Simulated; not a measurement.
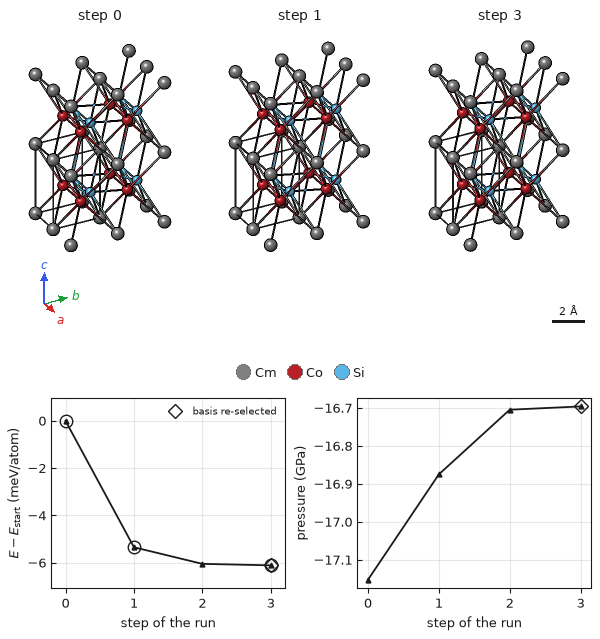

Frames of a relaxation of crystalline CmCoSi (built on the BaPtSb type) (coarse preliminary run), marked on the history of the run. Style: ball-and-stick. Shown: the cell of the calculation, repeated 2 × 2 × 2 with one cell outlined, slightly off an axis.

All numbers below come from DFT PBEsol, scalar-relativistic, plane waves, PAW. Settings: plane-wave cutoff 420 eV; k-point mesh 6 × 6 × 4; occupations gaussian; smearing width 0.05 eV; collinear spin; cell relaxed at fixed volume; force threshold 0.04 eV/Å; at most 40 steps.

### Describe the path.

Over 2 accepted moves (3 points after the start) the energy falls by 6.1 meV per atom. All forces vanish by symmetry, so only the cell relaxes. Pressure: −17.15 GPa at the start and −16.70 GPa at the end. The SCF was repeated once at an unchanged geometry on a basis and grid sized afresh for the cell, which shifted the energy by 0.1 meV per atom at most. No atom moves by more than 0.005 Å relative to the cell. The drawn cell changes at constant volume: a = b 4.198 → 4.139 Å (−1.4 %), c 4.521 → 4.651 Å (+2.9 %). Among the contacts that change: Co–Si 2.424 → 2.390 Å, Cm–Co 3.314 → 3.334 Å, Cm–Si 3.314 → 3.334 Å. The space group stays P-6m2 (No. 187). The run may lie on a higher electronic state than the lowest, so the end point isn't shown to be the ground-state structure. The run took about 70 core-seconds on a shared host. Energy changes below include the shifts from bases selected anew. From step 0 to 1: energy −5.3 meV per atom. From step 1 to 3: energy −0.8 meV per atom.
